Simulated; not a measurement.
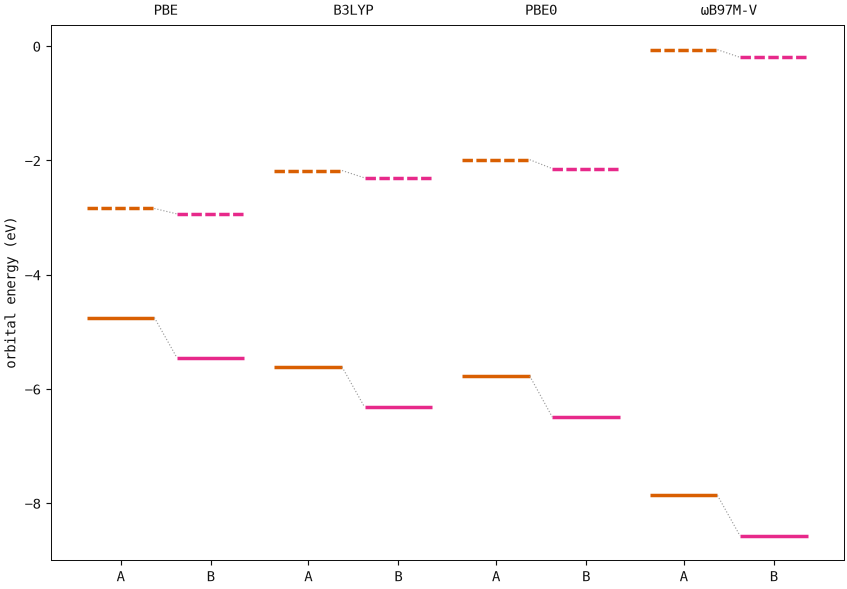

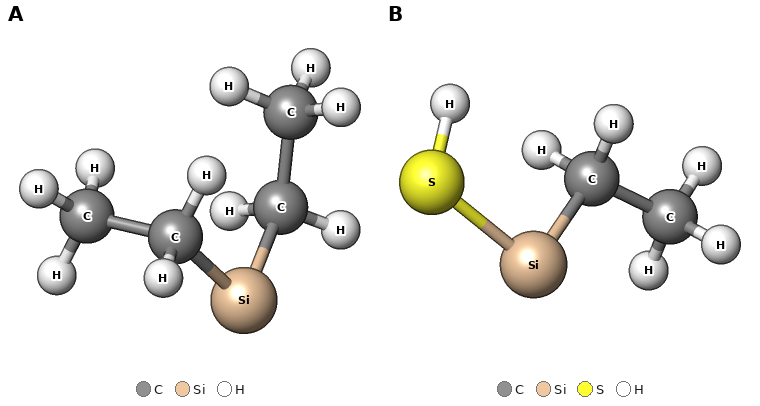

One change: A, C₄H₁₀Si (SMILES CC[Si]CC), becomes B, C₂H₆SSi (SMILES CC[Si]S). C₂H₅ on Si is replaced by SH. HOMO (solid) and LUMO (dashed) computed in def2-TZVPP at PBE0-D4/def2-TZVP geometries, both minima by their frequencies, gas phase.

Question: What does the change do to HOMO and LUMO?

Answer: PBE: the HOMO falls by 0.70 eV, the LUMO falls by 0.09 eV, and the separation goes from 1.91 to 2.52 eV. B3LYP: the HOMO falls by 0.70 eV, the LUMO falls by 0.13 eV, and the separation goes from 3.44 to 4.01 eV. PBE0: the HOMO falls by 0.72 eV, the LUMO falls by 0.15 eV, and the separation goes from 3.79 to 4.35 eV. ωB97M-V: the HOMO falls by 0.71 eV, the LUMO falls by 0.13 eV, and the separation goes from 7.80 to 8.37 eV.

Question: Do the functionals agree on the effect?

Answer: They agree on the direction for both levels; the HOMO shift lies between −0.72 and −0.70 eV and the LUMO shift between −0.15 and −0.09 eV, while the separations themselves differ by up to 5.9 eV between functionals.

Caveats: one conformer of each flexible molecule.
